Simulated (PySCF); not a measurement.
**C6H22N4Si2: density, localisation and related maps**

The calculation's input:

```
{"job": {"kind": "uv", "xc": "CAM-B3LYP", "basis": "def2-SVPD", "ip": false, "nstates": 10}, "charge": 0, "multiplicity": 1}
Si     0.214324    -0.211651    -0.045866
N      0.645033    -0.493923     1.610584
C      0.256341    -1.669936     2.343106
C      1.239541     0.532166     2.424678
N     -1.379117     0.463001    -0.197658
C     -1.847642     1.116253    -1.393683
C     -2.362546     0.380204     0.849704
N      1.288279     0.895515    -0.834011
C      2.460166     0.461681    -1.545074
C      1.178753     2.322642    -0.691285
N      0.229329    -1.764018    -0.829993
Si    -1.128782    -2.405862    -1.706894
H     -0.495928    -1.453269     3.129751
H     -0.175114    -2.417613     1.663013
H      1.124193    -2.135301     2.850686
H      0.536464     0.943299     3.177838
H      1.590139     1.366791     1.801665
H      2.117052     0.146071     2.978835
H     -2.160093     2.160621    -1.193311
H     -2.717884     0.595448    -1.838875
H     -1.051197     1.143944    -2.151232
H     -2.748349     1.381917     1.123286
H     -1.923497    -0.062691     1.754326
H     -3.235017    -0.238002     0.559065
H      2.520458     0.935214    -2.544412
H      3.400800     0.706334    -1.011579
H      2.430822    -0.625526    -1.704159
H      1.125121     2.828587    -1.675835
H      2.041853     2.761691    -0.150228
H      0.266953     2.583679    -0.134205
H      1.023319    -2.382270    -0.698050
H     -0.761056    -3.786874    -2.150102
H     -1.469632    -1.602309    -2.921957
H     -2.370893    -2.497113    -0.875047
```

Launched as:

```sh
OMP_NUM_THREADS=2 python probes_run.py task.json out
```

Geometry: PBE0-D3(BJ)/def2-SVP.

These are results of CAM-B3LYP/def2-SVPD, SCF density, gas phase in PySCF, not measurements.

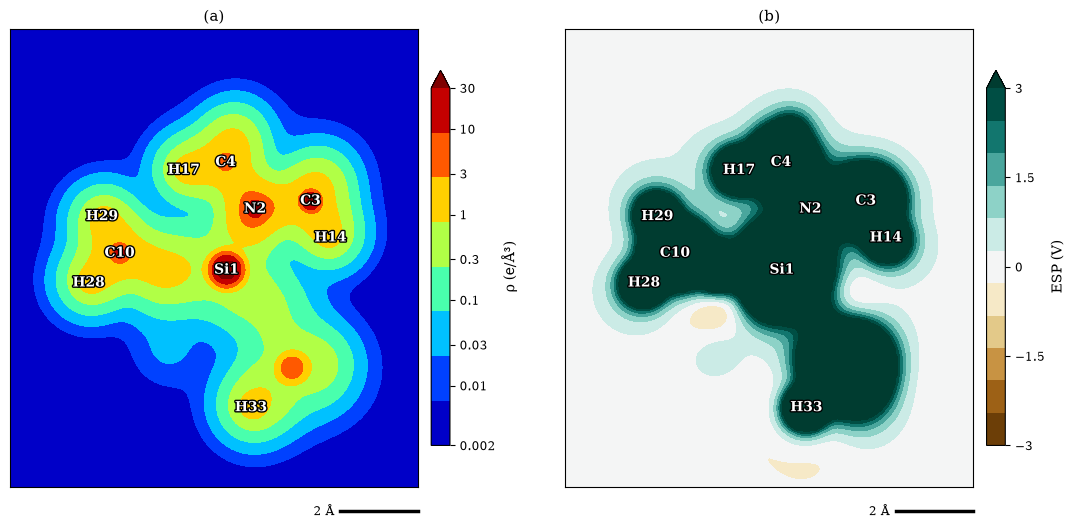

Figure 1. (a) total electron density; (b) molecular electrostatic potential on the plane of atoms Si1, N2 and C3.

Q: Read the bonding off the picture.

A: Atoms in the plane: Si, N, C and H.
C–N (1.44 Å): ρ at the midpoint is about 2 e/Å³.
Si–N (1.73 Å): the density is about 1.1 e/Å³ at the midpoint.
C–H (1.10 Å): ρ is about 2 e/Å³ halfway.
In this plane, outside the dense part of the molecule, the potential is most negative (−0.7 V) near N8, which lies off the plane.

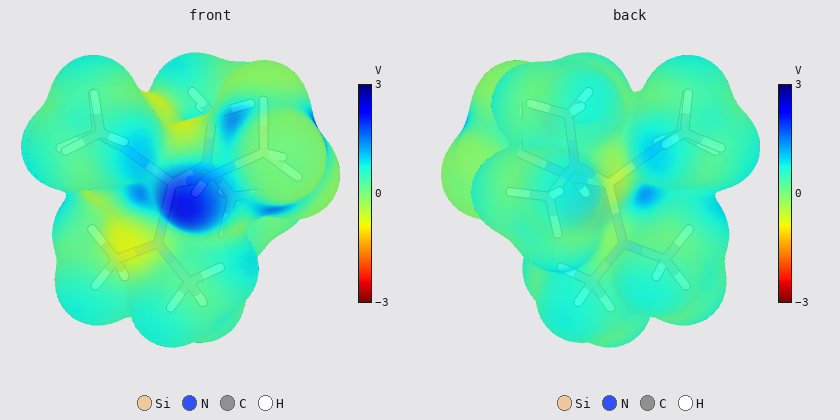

Figure 2. The electrostatic potential painted on the density surface at 0.004 e/bohr³, seen from the front and from behind; the colour scale runs from red (negative) to blue (positive).

Q: Describe the electrostatic potential map.

A: The most negative region (about −0.7 V) lies over N2, N8 and N11, the most positive (about +2.1 V) over H31.

The TDDFT CAM-B3LYP/def2-SVPD run behind this (34 atoms in its input) took 2.4 min of wall time on 2 threads of AMD EPYC 9R45, with a peak memory of 3.7 GiB. The host was shared with other jobs.
